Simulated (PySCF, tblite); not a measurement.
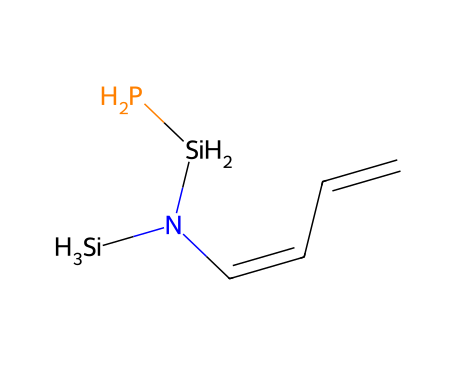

2D structure.

Question: Transcribe the drawing into SMILES.

Answer: C=C/C=C\N([SiH3])[SiH2]P

Question: What is the molecular formula?

Answer: C4H12NPSi2.

Question: An optimisation with GFN2-xTB gave a structure of which point group?

Answer: C1. Other conformers may differ.

The parts below concern this one geometry. Atoms keep their numbers from picture to picture. Computed geometry: GFN2-xTB optimisation. A GFN2-xTB frequency run at this geometry shows a minimum.

### Charges

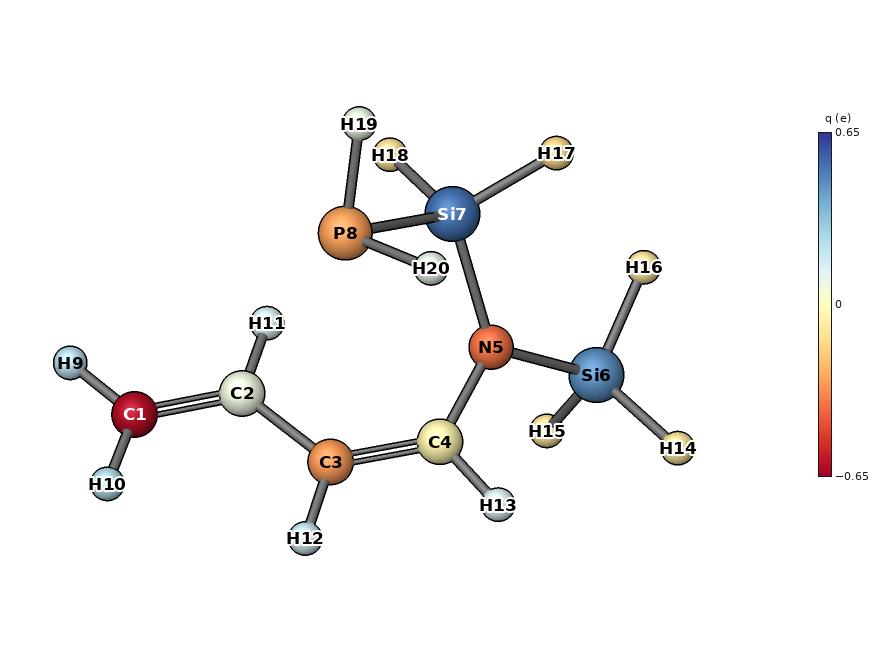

Atoms are coloured by their ESP-fitted charges. A GFN2-xTB frequency run at this geometry shows a minimum. Properties computed with PBE0/pcSseg-1, gas phase (PySCF 2.14.0).

Question: Which atom carries the highest charge (most positive or least negative)?

Answer: Si7 (0.52 e).

Question: And the lowest?

Answer: C1 (−0.61 e).

Give the ESP-fitted charges atom by atom.

| atom | value (e) |
| --- | --- |
| C1 | −0.61 |
| C2 | 0.07 |
| C3 | −0.30 |
| C4 | −0.04 |
| N5 | −0.38 |
| Si6 | 0.46 |
| Si7 | 0.52 |
| P8 | −0.28 |
| H9 | 0.22 |
| H10 | 0.24 |
| H11 | 0.14 |
| H12 | 0.18 |
| H13 | 0.12 |
| H14 | −0.09 |
| H15 | −0.09 |
| H16 | −0.08 |
| H17 | −0.14 |
| H18 | −0.11 |
| H19 | 0.08 |
| H20 | 0.09 |

### Electronic properties

A GFN2-xTB frequency run at this geometry shows a minimum. Method: PBE0/pcSseg-1, gas phase (PySCF 2.14.0).

Question: Give the dipole moment at this level.

Answer: 1.12 D.

Question: Give the HOMO energy (Kohn–Sham orbital) at this level.

Answer: −6.17 eV.

Question: Estimate the LUMO energy (Kohn–Sham orbital).

Answer: −0.78 eV.

### NMR shielding

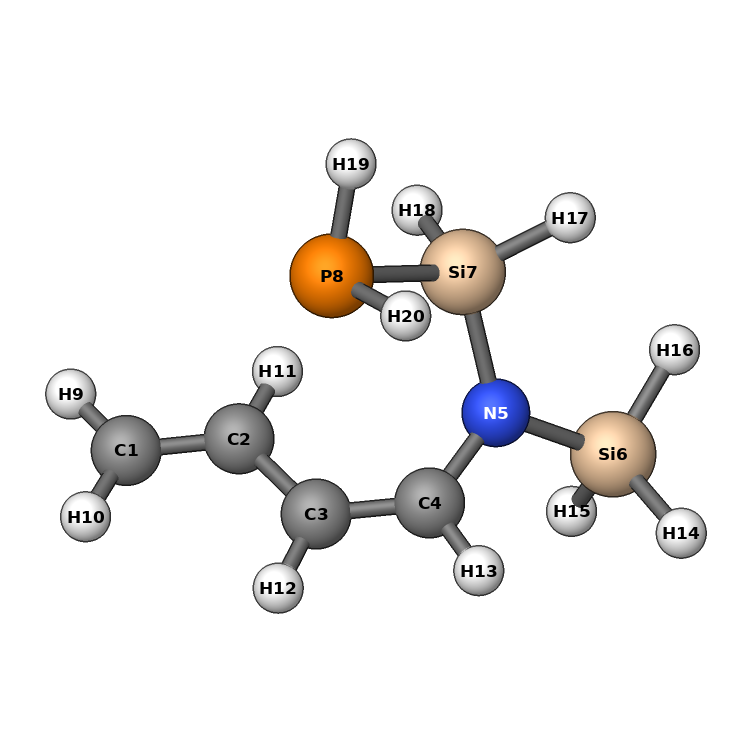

A GFN2-xTB frequency run at this geometry shows a minimum. Method: GIAO PBE0/pcSseg-1 NMR shielding, non-relativistic, gas phase (PySCF 2.14.0). Principal shieldings σ11 ≤ σ22 ≤ σ33, span Ω = σ33 − σ11, skew κ = 3(σiso − σ22)/Ω.

Question: Which C atom has the most anisotropic shielding?

Answer: C2, with a span of 247 ppm.

Give the shielding tensors of the C atoms.

```tsv
atom	σ11	σ22	σ33	σiso	Ω	κ
C1	−40.0	72.3	161.8	64.7	201.8	−0.11
C2	−79.1	43.3	168.2	44.1	247.3	0.01
C3	−46.5	76.8	140.3	56.9	186.8	−0.32
C4	−50.5	60.1	125.2	44.9	175.7	−0.26
```

Shieldings and span in ppm.

### Bond orders

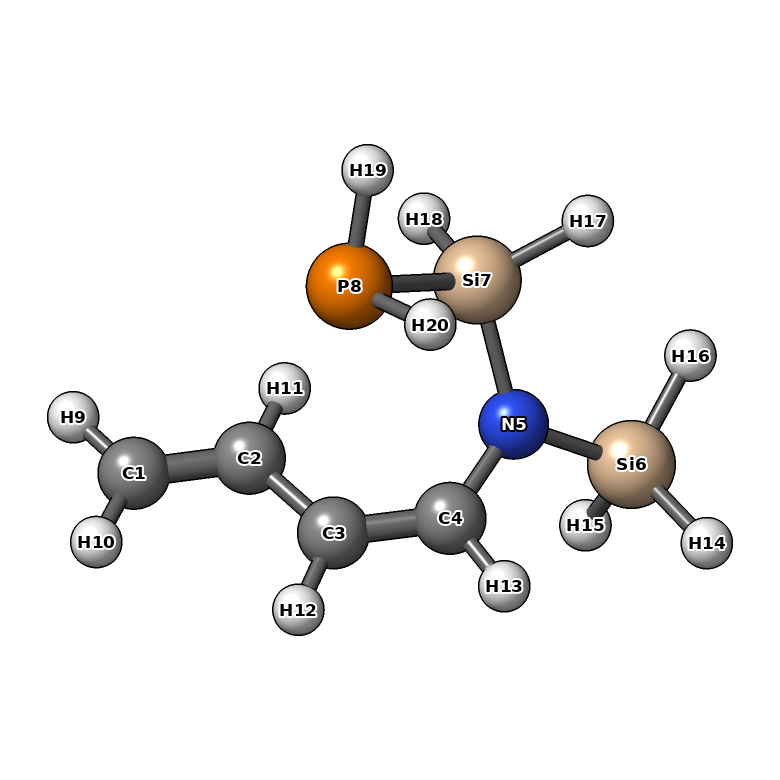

The thickness of each stick grows with its Mayer bond order. A GFN2-xTB frequency run at this geometry shows a minimum. Method: PBE0/pcSseg-1 (PySCF 2.14.0).

Question: Which bond between heavy atoms has the highest Mayer bond order?

Answer: C1–C2, 1.91, at a length of 1.330 Å.

List the Mayer bond orders of C1–C2, C2–C3, C3–C4, C4–N5, N5–Si6, N5–Si7, Si7–P8 (bonds between heavy atoms, one of each equivalent set).

| bond | Mayer order | length (Å) |
| --- | --- | --- |
| C1–C2 | 1.91 | 1.330 |
| C2–C3 | 1.09 | 1.442 |
| C3–C4 | 1.82 | 1.339 |
| C4–N5 | 0.97 | 1.396 |
| N5–Si6 | 0.89 | 1.746 |
| N5–Si7 | 0.86 | 1.741 |
| Si7–P8 | 1.03 | 2.233 |

The geometry is semi-empirical. Around P, Si such bond lengths and angles can be off by a tenth of an ångström or more and by several degrees, and values that hang on the shape move with them.

Wall time with 20 atoms in the input: PBE0/pcSseg-1 NMR shielding in PySCF, 83 s. Ran on one thread of Arm Neoverse N1. Time covers all that its run computed. The hosts were shared, so the times are rough.
